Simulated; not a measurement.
# Run report: BH$_{3}$Cl, single-point calculation

The run: single-point calculation of BH$_{3}$Cl, multiplicity 2. Method and program: wB97M-V/STO-3G, UKS.

The run did not end well. The geometry comes from this level: GFN2-xTB.

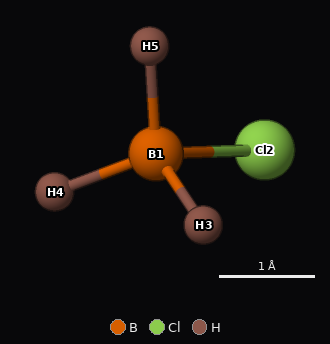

**Figure 1.** The structure (ball-and-stick view, seen at a tilt; atoms are numbered from 1 in the order of the input).

What the run reported

| quantity | value |
| --- | --- |
| outcome | stopped at the time limit |
| hardware | 1 thread of Arm Neoverse V1, 24 GiB of memory available, shared host |
| wall time | 88 s |
| peak memory | 0.44 GiB |

The run was cut off by its time limit, so the output is incomplete.

Input
```yaml
crystal:
  periodic: [false, false, false]
  atoms:
    - {symbol: B, position_ang: [0.082390, -0.047870, 0.135930]}
    - {symbol: Cl, position_ang: [-0.845860, 0.496450, -1.396970]}
    - {symbol: H, position_ang: [1.223080, -0.254620, -0.203070]}
    - {symbol: H, position_ang: [-0.460100, -1.051350, 0.532730]}
    - {symbol: H, position_ang: [0.000500, 0.857390, 0.931390]}
basis:
  gaussian:
    orbitals: STO-3G
magnetization:
  spin_polarized: true
  initial_magnetization: 1
hamiltonian:
  xc: {name: wB97M-V}
accuracy: high
```

Launch command:
```bash
dft run in.yaml --threads 1 --pin off --max-ram 2610MiB --events-out events.jsonl --progress --plain --runs-dir runs
```

What the program printed
```
Functional definition: wB97M-V
  name "wB97M-V"
  parameter omega = 0.3/bohr
  parameter cx = 0.15
  parameter cx01 = 1.007
  parameter cx10 = 0.259
  parameter css00 = 0.443
  parameter css04 = -1.437
  parameter css10 = -4.535
  parameter css20 = -3.390
  parameter css43 = 4.278
  parameter cos00 = 1.000
  parameter cos10 = 1.358
  parameter cos20 = 2.924
  parameter cos21 = -8.812
  parameter cos60 = -1.390
  parameter cos61 = 9.142
  parameter b = 6.0
  parameter c = 0.01
  gx(w, u) = 1 - cx + cx01*u + cx10*w
  gss(w, u) = css00 + css04*u^4 + css10*w + css20*w^2 + css43*w^4*u^3
  gos(w, u) = cos00 + cos10*w + (cos20 + cos21*u)*w^2 + (cos60 + cos61*u)*w^6
  exchange = spin_sum(e_x_unif_sr(omega)*gx(b97_w, b97_u_x)) + cx*exact_x_sr(omega) + exact_x_lr(omega)
  correlation = spin_sum(e_c_pw_mod_same_spin*gss(b97_w, b97_u_same))
      + integral(e_c_pw_mod_opposite_spin*gos(b97_w_opposite, b97_u_opposite)) + vv10(b, c)
282 factors; integrals over basis functions are off by at most 6.2e-9 eV
135 factors; integrals over basis functions are off by at most 7.2e-10 eV
mean field evaluation 1: about -13100.0252 eV, gradient 1.1e1 eV
mean field evaluation 2: about -13101.0527 eV, gradient 7.3e0 eV
mean field evaluation 4: about -13101.4611 eV, gradient 4.7e-1 eV
mean field evaluation 8: about -13101.4345 eV, gradient 2.6e-2 eV
mean field evaluation 16: about -13101.4361 eV, gradient 1.2e-1 eV
mean field evaluation 32: about -13101.4346 eV, gradient 1.4e-1 eV
```
